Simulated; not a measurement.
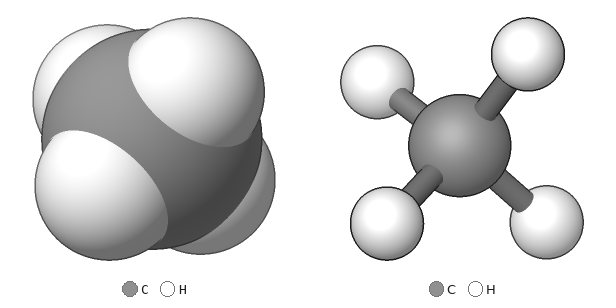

Two views of one molecule.

What does the picture show?

Formula CH₄. The point group is Td. Coordination: 1 C tetrahedral.

The parts below concern this one geometry. Atoms keep their numbers from picture to picture. Computed geometry: PBE0-D4/def2-TZVP optimisation.

### Thermal motion

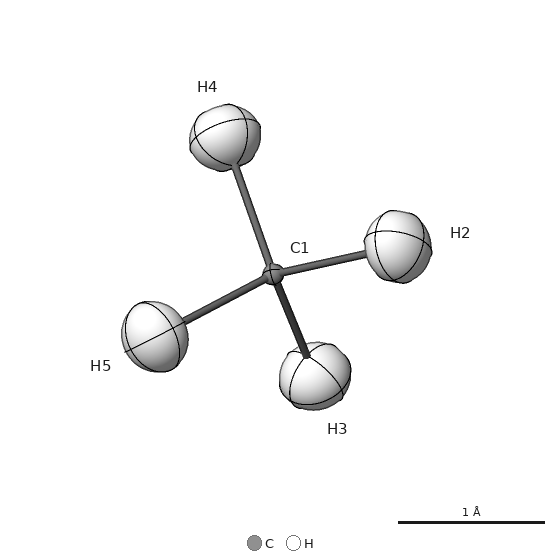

Displacement ellipsoids at the 50 % level, enlarged 2 times, from the internal vibrations of the free molecule (harmonic, no overall translation or rotation; no half-axis is drawn under 0.075 Å). Vibrations computed with RKS PBE0-D4/def2-TZVP. Temperature: 0 K (zero-point motion alone).

List U_eq and the three principal root-mean-square amplitudes for each kind of atom.

```
          atom  U_eq (Å²)   rms amplitudes (Å)
            C1    0.00021  0.014, 0.014, 0.014
H2, H3, H4, H5     0.0061  0.071, 0.081, 0.081
```

### Electronic properties

Method: RKS PBE0-D4/def2-TZVPP.

What does the calculation give?

- HOMO energy (Kohn–Sham orbital): −10.98 eV
- LUMO energy (Kohn–Sham orbital): 1.70 eV
- HOMO–LUMO gap: 12.68 eV

### Vibrations

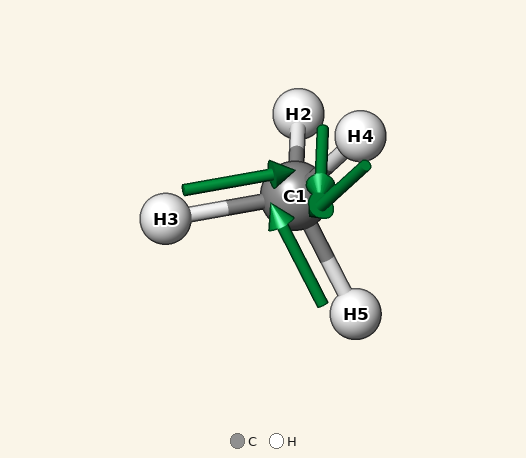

The arrows show one normal mode. Harmonic vibrations computed with RKS PBE0-D4/def2-TZVP at a stationary point of the same level.

**What kind of motion is it?**

Mostly in-phase stretching of 4 C–H bonds.

**At what wavenumber does it lie?**

3047 cm⁻¹; it is mode 6 of 9 counted from the lowest.

Wall time of the runs with 5 atoms in the input: PBE0-D4/def2-TZVPP, 0.4 s; PBE0-D4/def2-TZVP relaxation, 1.3 s; PBE0-D4/def2-TZVP vibrational analysis, 6.5 s. They ran on 4 threads of virtual AMD Turin. Launch command: `dft run in.yaml --threads 4 --pin off --events-out ev --progress --plain --max-ram 9574MiB`. Each time covers all that its run computed. The hosts were shared, so the times are rough. The program was a development build.
